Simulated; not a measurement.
# The band structure of 1T-HfS₂ 3 layers in an electric field

1T-HfS₂ 3 layers, with a = 3.610 Å in the plane. Calculated with the PBE functional (a plane-wave cutoff of 420 eV and 18 × 18 × 1 k-points). The field stands at right angles to the layer. Each panel has its zero at its own valence-band top.

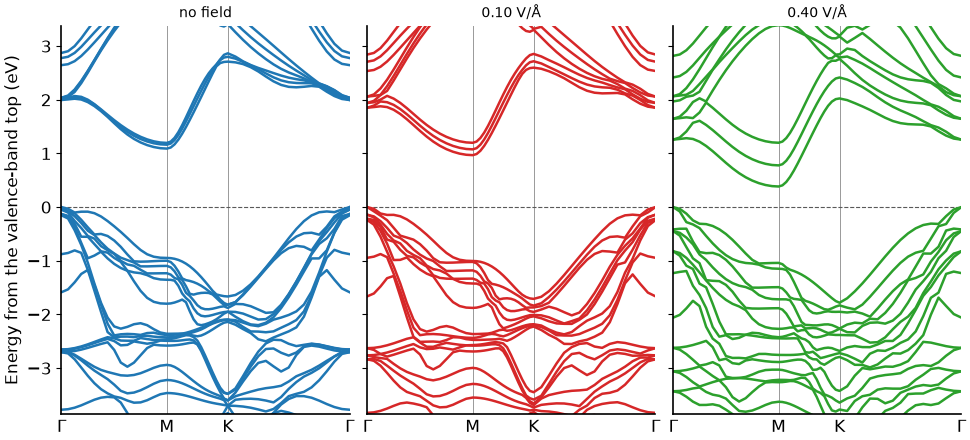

```
   field  gap on the path (eV)  smallest vertical gap (eV)  valence top  conduction bottom
no field                  1.09                        1.91            Γ                  M
0.10 V/Å                  0.97                        1.83            Γ                  M
0.40 V/Å                  0.38                        1.26            Γ                  M
```

The gap on this path is largest with no field, 1.09 eV, and smallest with 0.40 V/Å, 0.38 eV. PBE as a rule gives too small a gap, so the measured one is probably larger. Spin–orbit coupling is left out.

Wall times of the underlying runs (PBE-D3(BJ), HfS2, 9 atoms, k-mesh 18×18×1, cutoff 420 eV), all on 4 threads of Arm Neoverse N1, shared host:

| run | runs | wall time |
| --- | --- | --- |
| SCF, bands and DOS | 1 | 95 s |
| SCF and bands | 2 | 1.8 min each |
